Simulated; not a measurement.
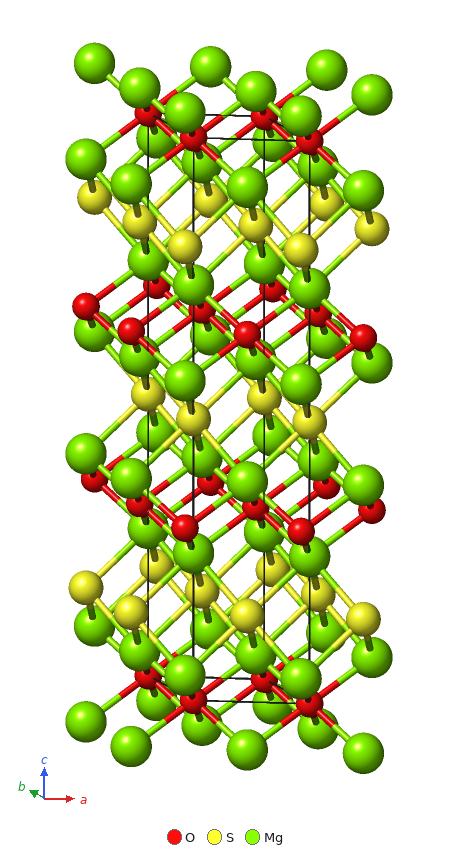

We look at a ball-and-stick model of the crystal slightly off an axis. One conventional unit cell is framed, with atoms on its boundary repeated. Periodic images bonded to atoms of the box are shown as well.

Mg2SO, space group R-3m (No. 166), a = 3.321 Å, b = 3.321 Å, c = 16.397 Å, α = 90.00°, β = 90.00°, γ = 120.00°. Provenance: a structure type filled with these elements by a generator (whether the compound takes this form wasn't checked). The cell was then strained or its atoms displaced on purpose. It was run through an electronic-structure code as a DFT input.

This one geometry was computed with an electronic-structure code (DFT, plane waves, PAW) at three levels of theory: PBE, r2SCAN and HSE06. It was relaxed with r2SCAN and then strained.

**Which level gives the highest pressure at this volume, and what does that say about its equilibrium volume?**

Highest: PBE (4.5 GPa), which points to the largest equilibrium volume. Lowest, with the smallest volume: r2SCAN (1.9 GPa) and HSE06 (1.5 GPa). Levels within 0.5 GPa of each other can't be told apart.

**How does the band gap change with the level of theory?**

PBE: a gap of 1.03 eV, direct; r2SCAN: a gap of 1.66 eV, direct; HSE06: a gap of 2.08 eV, direct.

**Collect the results in a table.**

| level | cutoff (eV) | k-mesh of the run's cell | gap (eV) | pressure (GPa) |
| --- | --- | --- | --- | --- |
| PBE | 420 | 10×10×10 | 1.03 | 4.5 |
| r2SCAN | 500 | 10×10×10 | 1.66 | 1.9 |
| HSE06 | 420 | 6×6×6 | 2.08 | 1.5 |

Gaps are taken on the k-mesh, the band path or extra points of each run.

Wall time of the runs with 4 atoms in the input: PBE single point, 3.1 s; r2SCAN single point, 8.1 s; HSE06 single point, 88 s. They ran on 4 threads of Arm Neoverse N1. Launch command: `dft run input.yaml --threads 4 --pin off --max-ram 3686MiB --backend cpu --events-out ev --progress --plain --runs-dir out`. The times give a sense of scale, and aren't a controlled comparison. The hosts were shared, and the program was a development build.
